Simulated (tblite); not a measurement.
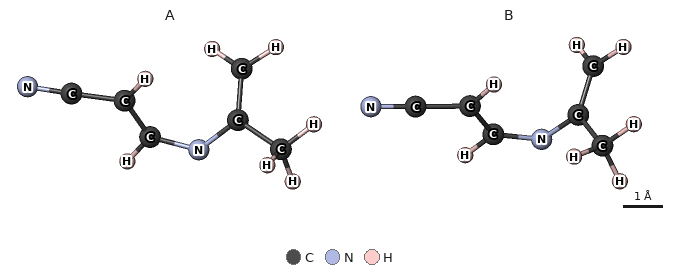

Two geometries of C$_{6}$H$_{7}$N$_{2}$ (multiplicity 2), drawn at one scale. One is the start of a relaxation, the other its converged end. Style: ball-and-stick. Shown at a tilt.

These are results of GFN2-xTB geometry optimisation, gas phase (tblite 0.8.0), not measurements. 

**Which one is relaxed?**

Structure A is the relaxed one. Over 82 geometry steps the energy falls by 43.1 kJ/mol. The largest move after the best rigid fit is that of an H atom, 0.88 Å. Largest moves by element: H 0.88 Å, N 0.84 Å, C 0.55 Å. Among the contacts that change: C–C 1.464 → 1.385 Å, C–C 1.417 → 1.386 Å, C–N 1.371 → 1.341 Å, C–H 1.115 → 1.086 Å. Bond angles that change, for instance: C–N–C 118.5° → 127.4°, C–C–H 114.7° → 118.4°, N–C–C 129.9° → 126.1°. Among other motions, groups turn about C–N by about 55°, C–N by about 25°. The run took 0.39 s on 1 thread of Arm Neoverse V2, with other jobs on the host.
